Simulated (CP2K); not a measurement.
# GFN1-xTB run of CH4BGaO2 (SMILES [OH][Ga]1[BH]O[CH2]1)

Aim: the energy difference between two shapes of CH4BGaO2 at GFN1-xTB, from 2 runs. 

The calculation is run with CP2K 2026.2.

1 further run of the same task is left out (set aside as unsound or not needed).

## Step 1: Starting point

CH4BGaO2: 9 atoms, total charge 0, spin state singlet. SMILES: `[OH][Ga]1[BH]O[CH2]1`. The shape is that of a PBE0-D4/def2-TZVP optimisation. This is one conformer, not always the lowest.

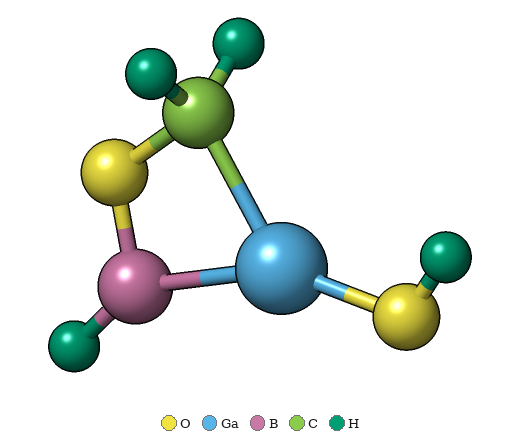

Viewed from a chosen angle; oxygen yellow, gallium blue, boron pink, carbon green, hydrogen teal.

## Step 2: Energy and gradient at GFN1-xTB

molecule.xyz reads:

```xyz
9

O     -0.140900     2.668400    -0.180000
Ga     0.206000     0.920500    -0.222600
B      1.299500    -0.808200    -0.735000
O      0.383300    -1.546100    -0.084800
C     -0.698300    -0.762500     0.515200
H     -0.939100     2.905000     0.298100
H      2.237800    -1.312200    -1.273600
H     -0.704200    -0.956900     1.589800
H     -1.644100    -1.108100     0.092800
```

calc.inp reads:

```
&GLOBAL
    PROJECT_NAME calc
    RUN_TYPE ENERGY_FORCE
    PRINT_LEVEL MEDIUM
&END GLOBAL

&FORCE_EVAL
    METHOD Quickstep
    &DFT
        CHARGE 0
        MULTIPLICITY 1
        ! Quickstep
        &QS
            METHOD XTB
            EPS_DEFAULT 1.0E-10
            &XTB
                GFN_TYPE 1
                CHECK_ATOMIC_CHARGES F
            &END XTB
        &END QS
        &POISSON
            PERIODIC NONE
            POISSON_SOLVER ANALYTIC
        &END POISSON
        ! SCF settings
        &SCF
            SCF_GUESS ATOMIC
            EPS_SCF 1.0E-07
            MAX_SCF 50
            &OT ON
                MINIMIZER CG
                PRECONDITIONER FULL_ALL
            &END OT
            &OUTER_SCF
                EPS_SCF 1.0E-07
                MAX_SCF 5
            &END OUTER_SCF
        &END SCF
        &PRINT
            &MOMENTS
                PERIODIC F
                REFERENCE COM
                MAX_MOMENT 1
            &END MOMENTS
            &MO_CUBES
                NLUMO 1
                NHOMO -1
                WRITE_CUBE F
            &END MO_CUBES
            &HIRSHFELD OFF
            &END HIRSHFELD
        &END PRINT
    &END DFT
    ! structure
    &SUBSYS
        ! box in angstrom
        &CELL
            ABC [angstrom] 19.9 20.5 18.9
            PERIODIC NONE
        &END CELL
        &TOPOLOGY
            COORD_FILE_NAME molecule.xyz
            COORD_FILE_FORMAT XYZ
            &CENTER_COORDINATES
            &END CENTER_COORDINATES
        &END TOPOLOGY
    &END SUBSYS
    &PRINT
        &FORCES ON
        &END FORCES
    &END PRINT
&END FORCE_EVAL
```

On the command line:

```bash
$ OMP_NUM_THREADS=1 cp2k.psmp -i calc.inp > calc.out 2>&1
```

Log:

```text
CP2K| version string:                                       CP2K version 2026.2
 CP2K| Input file name                                                  calc.inp

 GLOBAL| Basis set file name                                           BASIS_SET
 GLOBAL| Potential file name                                           POTENTIAL
 GLOBAL| Coordinate file name                                       molecule.xyz
 GLOBAL| Method name                                                        CP2K
 GLOBAL| Project name                                                       calc
 GLOBAL| Run type                                                   ENERGY_FORCE
 GLOBAL| FFT library                                                       FFTW3
 GLOBAL| Diagonalization library                                       ScaLAPACK
 GLOBAL| Global print level                                               MEDIUM
 GLOBAL| Total number of message passing processes                             1
 GLOBAL| Number of threads for this process                                    1
 GLOBAL| CPU model name                                                  UNKNOWN

 CELL| Volume [angstrom^3]:                                          7710.255000
 CELL| Vector a [angstrom]:      19.900     0.000     0.000   |a| =    19.900000
 CELL| Vector b [angstrom]:       0.000    20.500     0.000   |b| =    20.500000
 CELL| Vector c [angstrom]:       0.000     0.000    18.900   |c| =    18.900000
 CELL| Angle (b,c), alpha [degree]:                                    90.000000
 CELL| Angle (a,c), beta  [degree]:                                    90.000000
 CELL| Angle (a,b), gamma [degree]:                                    90.000000
 CELL| Numerically orthorhombic:                                             YES
 CELL| Periodicity                                                          NONE

 GENERATE|  Preliminary Number of Bonds generated:                             0
 GENERATE|  Achieved consistency in connectivity generation.

 xTB| Parameter file                                             xTB1_parameters
 xTB| Basis expansion STO-NG                                                   6
 xTB| Basis expansion STO-NG for Hydrogen                                      4
 xTB| Repulsive pair potential accuracy                               0.1000E-09
 xTB| Repulsive enhancement factor                                      0.000000
 xTB| Halogen interaction potential                                            T
 xTB| Halogen interaction potential cutoff radius                         20.000
 xTB| Nonbonded interactions                                                   F
 xTB| vdW potential type:                                              DFTD3(BJ)
 xTB| D3 Dispersion: Parameter                                         dftd3.dat
 xTB| Huckel constants ks kp kd                        1.850     2.250     2.000
 xTB| Huckel constants ksp k2sh                                  2.080     2.850
 xTB| Mataga-Nishimoto exponent                                            2.000
 xTB| Repulsion potential exponent                                         1.500
 xTB| Coordination number scaling kcn(s) kcn(p) kc     0.006    -0.003    -0.005
 xTB| Electronegativity scaling                                           -0.007
 xTB| Halogen potential scaling kxr kx2                          1.300     0.440
 xTB| SCC mixer:                                                       AUTO
 xTB| tblite accuracy:                                                 1.000E+00
 xTB| tblite SCC mixer damping:                                            0.400
 xTB| tblite SCC mixer iterations:                                           250
 xTB| tblite SCC mixer memory:                                               250
 xTB| tblite SCC mixer solver:                                         GVD
 xTB| tblite SCC mixer omega0:                                         1.000E-02
 xTB| tblite SCC mixer min weight:                                     1.000E+00
 xTB| tblite SCC mixer max weight:                                     1.000E+05
 xTB| tblite SCC mixer weight factor:                                  1.000E-02

 vdW POTENTIAL|                                                   Pair Potential
 vdW POTENTIAL|          DFT-D3 (Version 3.1)
 vdW POTENTIAL|          Potential Form: S. Grimme et al, JCP 132: 154104 (2010)
 vdW POTENTIAL|          BJ Damping: S. Grimme et al, JCC 32: 1456 (2011)
 vdW POTENTIAL|          Cutoff Radius [Bohr]:                             15.00
 vdW POTENTIAL|          s6 Scaling Factor:                               1.0000
 vdW POTENTIAL|          a1 Damping Factor:                               0.6300
 vdW POTENTIAL|          s8 Scaling Factor:                               2.4000
 vdW POTENTIAL|          a2 Damping Factor:                               5.0000
 vdW POTENTIAL|          Cutoff for CN calculation:                   0.1000E-05

 ATOMIC KIND INFORMATION

  1. Atomic kind: O                                     Number of atoms:       2

     Orbital Basis Set                                             Oxygen_STO-6G

       Number of orbital shell sets:                                           2
       Number of orbital shells:                                               2
       Number of primitive Cartesian functions:                               12
       Number of Cartesian basis functions:                                    4
       Number of spherical basis functions:                                    4
       Norm type:                                                              2

[... 127 lines left out ...]
 Number of orbital functions:                                                 33
 Number of independent orbital functions:                                     33

 SCF WAVEFUNCTION OPTIMIZATION

  ----------------------------------- OT ---------------------------------------
  Minimizer      : CG                  : conjugate gradient
  Preconditioner : FULL_ALL            : diagonalization, state selective
  Precond_solver : DEFAULT
  Line search    : 2PNT                : 2 energies, one gradient
  stepsize       :    0.15000000                  energy_gap     :    0.08000000
  eps_taylor     :   0.10000E-15                  max_taylor     :             4
  ----------------------------------- OT ---------------------------------------

  Step     Update method      Time    Convergence         Total energy    Change
  ------------------------------------------------------------------------------
     1 OT CG       0.15E+00    0.0     0.13184360       -16.1677958058 -1.62E+01
     - OT LS       0.43E-01    0.0                      -15.3478969698
     2 OT CG       0.43E-01    0.0     0.02929838       -16.3589254571 -1.91E-01
[... 33 lines of this table left out ...]
    19 OT CG       0.64E-01    0.0     0.00000008       -16.3840656490 -2.27E-13

  *** SCF run converged in    19 steps ***

  Core Hamiltonian energy:                                    -16.57536001143273
  Repulsive potential energy:                                   0.11010753607602
  Electronic energy:                                            0.07879822850656
  DFTB3 3rd order energy:                                       0.00466802629645
  Dispersion energy:                                           -0.00227942843806
  Correction for halogen bonding:                               0.00000000000000

  Total energy:                                               -16.38406564899176

  outer SCF iter =    1 RMS gradient =   0.77E-07 energy =        -16.3840656490
  outer SCF loop converged in   1 iterations or   37 steps

 MULLIKEN POPULATION ANALYSIS

  # Atom   Element   Kind        Atomic population                    Net charge
       1     O          1                 6.624206                     -0.624206
       4     O          1                 6.415912                     -0.415912
       2     Ga         2                 2.584376                      0.415624
[... 5 lines of this table left out ...]
       9     H          5                 0.978724                      0.021276
 # Total charge                          26.000000                     -0.000000

 TB_DIPOLE| Dipole type                                             non-periodic
 TB_DIPOLE| Ref. Point [Bohr]      18.57757385      19.02289416      17.25340382
 TB_DIPOLE| Moment [a.u.]          -0.24314784       0.25233143       0.12684986
 TB_DIPOLE| Moment [Debye]         -0.61802010       0.64136246       0.32242015
 TB_DIPOLE| Derivative [a.u.]       0.00000000       0.00000000       0.00000000

 -------------------------------------------------------------------------------
 ----                             MULTIGRID INFO                            ----
 -------------------------------------------------------------------------------
 total grid count     :          4970              cutoff [a.u.]            1.00

 PW_GRID| Information for grid number                                          2
 PW_GRID| Cutoff [a.u.]                                                      1.0
 PW_GRID| spherical cutoff:                                                   NO
 PW_GRID|   Bounds   1             -9       8                Points:          18
 PW_GRID|   Bounds   2             -9       8                Points:          18
 PW_GRID|   Bounds   3             -9       8                Points:          18
 PW_GRID| Volume element (a.u.^3)   8.922         Volume (a.u.^3)     52031.3805
 PW_GRID| Grid span                                                    FULLSPACE

 POISSON| Solver                                                        ANALYTIC
 POISSON| Periodicity                                                       NONE

  Eigenvalues of the occupied subspace spin            1
 ---------------------------------------------
      -0.77846168     -0.73169224     -0.65009983     -0.60121671
      -0.57689521     -0.57145729     -0.55875962     -0.52019428
      -0.49808089     -0.49153251     -0.47261902     -0.42760185
      -0.37835255
 Fermi Energy [eV] :  -10.295496

 ENERGY| Total FORCE_EVAL ( QS ) energy [hartree]            -16.384065648991886

 FORCES| Atomic forces [hartree/bohr]
 FORCES|   Atom     x               y               z               |f|
 FORCES|      1 -9.66774880E-03  1.23103280E-02  4.84629723E-03   1.63858518E-02
 FORCES|      2  1.81967215E-02 -9.25977176E-03 -1.05160574E-02   2.29663125E-02
 FORCES|      3  2.31725760E-03  1.15041379E-02 -2.61647620E-03   1.20233448E-02
[... 6 lines of this table left out ...]
 FORCES| Sum     3.94649591E-16 -1.82145965E-17 -1.87350135E-16
 FORCES| Total atomic force                                       4.37241517E-16

 MEMORY| Estimated peak process memory [MiB]                                 154

 -------------------------------------------------------------------------------
 ----                             MULTIGRID INFO                            ----
 -------------------------------------------------------------------------------
 total grid count     :         11206              cutoff [a.u.]            1.00

 -------------------------------------------------------------------------------
 -                                                                             -
 -                                T I M I N G                                  -
 -                                                                             -
 -------------------------------------------------------------------------------
 SUBROUTINE                       CALLS  ASD         SELF TIME        TOTAL TIME
                                MAXIMUM       AVERAGE  MAXIMUM  AVERAGE  MAXIMUM
 CP2K                                 1  1.0    0.003    0.003    0.220    0.220
 qs_forces                            1  2.0    0.000    0.000    0.163    0.163
 qs_energies                          1  3.0    0.000    0.000    0.162    0.162
 scf_env_do_scf                       1  4.0    0.000    0.000    0.153    0.153
 scf_env_do_scf_inner_loop           37  5.0    0.001    0.001    0.149    0.149
 qs_scf_new_mos                      37  6.0    0.000    0.000    0.138    0.138
 qs_scf_loop_do_ot                   37  7.0    0.000    0.000    0.138    0.138
 ot_scf_mini                         37  8.0    0.000    0.000    0.129    0.129
 dbcsr_multiply_generic             573 10.9    0.008    0.008    0.119    0.119
 ot_mini                             37  9.0    0.000    0.000    0.063    0.063
 qs_init_subsys                       1  2.0    0.002    0.002    0.053    0.053
 qs_ot_get_derivative                19 10.0    0.000    0.000    0.052    0.052
 make_m2s                          1146 11.9    0.004    0.004    0.050    0.050
 qs_dispersion_pairpot_init           1  3.0    0.045    0.045    0.045    0.045
 qs_ot_get_p                         38  8.9    0.000    0.000    0.044    0.044
 -------------------------------------------------------------------------------

 -------------------------------------------------------------------------------
```

Run time: 0.4 s. Hardware: 1 thread of Arm Neoverse V2, shared host.

[end of part 1 of 2]
